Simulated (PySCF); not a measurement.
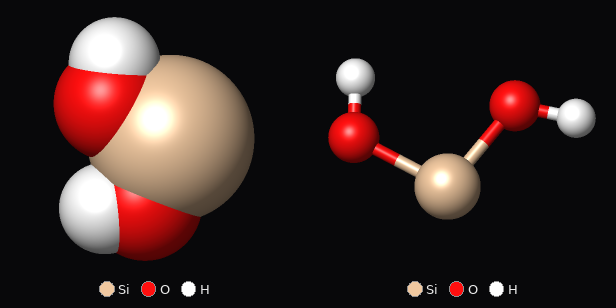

Two views of one molecule.

Computed geometry: PBE0-D4/def2-TZVP optimisation. No frequency run is at hand to confirm it as a minimum.

**Give the formula.**

H₂O₂Si, 5 atoms: 2 hydrogen, 2 oxygen and 1 silicon.

**How many sets of symmetry-equivalent atoms are there?**

5: 1 Si, 1 O, 1 O, 1 H, 1 H.

**How many bonds of each kind are drawn?**

2 O–Si, 2 O–H. Sticks follow a distance rule.

The PBE0-D4/def2-TZVP relaxation behind this (5 atoms in its input) took 26 s of wall time on 4 threads of Intel Xeon at 2.5 GHz. The host was shared with other jobs.
